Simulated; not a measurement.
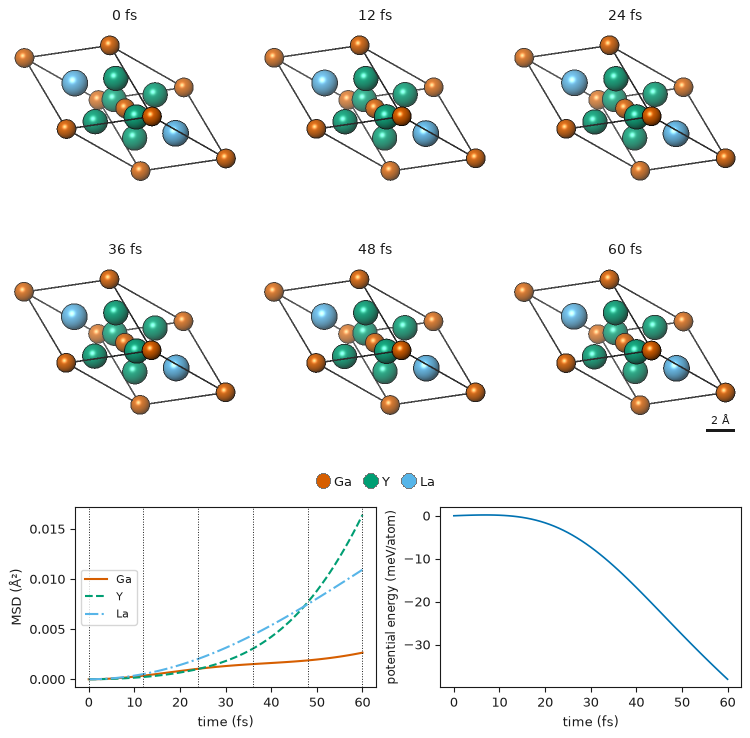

Molecular dynamics of a 10-atom cell of LaY₃Ga, 60 fs long. Frames and the history of the run. A spheres-only model of the reduced simulation cell, seen from a free direction. Lengths and directions refer to the drawn axes.

Theory: DFT, PAW plane waves, PBE. Settings: plane-wave cutoff 420 eV; k-point mesh 3 × 3 × 3; cold smearing 0.15 eV; Nosé-Hoover thermostat (NVT); set temperature 100 K; time step 1 fs.

What happens in this trajectory?

Answer. Over the second half the temperature averages 277 K (spread ±68 K). That is above the set 100 K, because the structure releases potential energy faster than the thermostat removes it. The potential energy still changes at the end, so equilibrium isn't shown. The potential energy in the second half lies on average 22.3 meV per atom below the first frame. In the second half of the run the atoms are, in the root-mean-square, this far from where they began (common drift taken out): Y 0.09 Å, La 0.08 Å, Ga 0.04 Å. The run lasts only 60 fs, too short to tell vibration from diffusion.

The run behind this (10 atoms in its input) took 12 min of wall time on 2 threads of Arm Neoverse N1, with a peak memory of 0.82 GiB. Command: `dft run input.yaml --threads 2 --pin off --max-ram 2560MiB --backend cpu --events-out ev --progress --plain --runs-dir out`. The host was shared, so the time is rough. The program was a development build.
